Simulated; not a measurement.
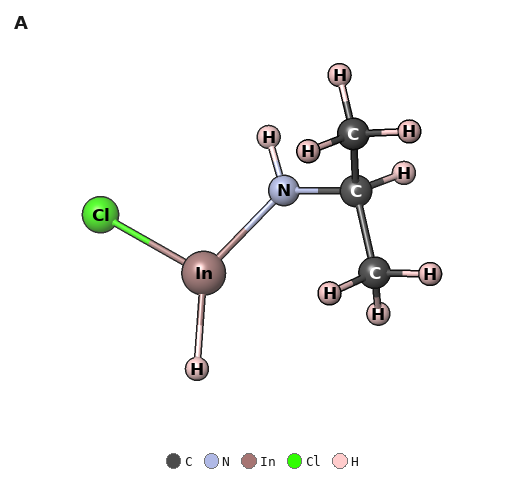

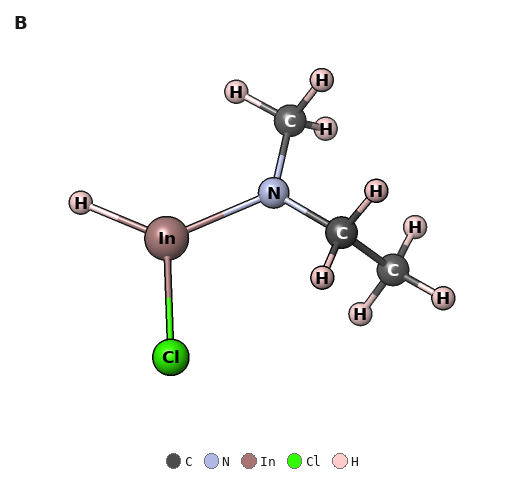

2 stationary structures of one formula. Geometries: PBE0-D4/def2-TZVP. Electronic energies: CCSD(T)/CBS (MP2 limit from def2-TZVPP and def2-QZVPP plus CCSD(T) − MP2), without zero-point energy. No frequency run is at hand to confirm each as a minimum. Each is one conformer, not always the lowest.

Are they conformers, stereoisomers or constitutional isomers?

They are constitutional isomers of C3H9ClInN: A `CC(C)[NH][InH][Cl]`, B `CC[N](C)[InH][Cl]`.

Which structure is the most stable?

A is lowest; B lies 10.4 kcal/mol above it.

Give E(B) − E(A) in kcal/mol at these levels too: RHF-CCSD(T) (frozen core)/def2-TZVPP; ωB97M-V/def2-TZVPP; B3LYP-D4/def2-TZVPP; CCSD(T)/CBS (MP2 limit from def2-TZVPP and def2-QZVPP plus CCSD(T) − MP2); RHF-MP2 (frozen core)/def2-QZVPP; ωB97X-V/def2-TZVPP; r2SCAN-D4/def2-TZVPP; PBE-D4/def2-TZVPP.

```csv
level,E(B) − E(A) (kcal/mol)
RHF-CCSD(T) (frozen core)/def2-TZVPP,+10.1
ωB97M-V/def2-TZVPP,+10.6
B3LYP-D4/def2-TZVPP,+9.1
CCSD(T)/CBS (MP2 limit from def2-TZVPP and def2-QZVPP plus CCSD(T) − MP2),+10.4
RHF-MP2 (frozen core)/def2-QZVPP,+10.6
ωB97X-V/def2-TZVPP,+10.0
r2SCAN-D4/def2-TZVPP,+10.4
PBE-D4/def2-TZVPP,+9.2
```

Cost: 14 of the runs behind this (inputs of 15 atoms) needed 6 to 32 s of wall time each (median 13 s), on one NVIDIA H100 GPU, with 2 threads of AMD EPYC 7R13. Of these: r2SCAN-D4/def2-TZVPP single point (2 runs), 6 to 9.5 s each; CCSD(T)/def2-TZVPP single point (2 runs), 16 to 32 s each. This isn't a like-for-like benchmark. The hosts and some GPUs were shared, so the times are rough. The program was a development build.
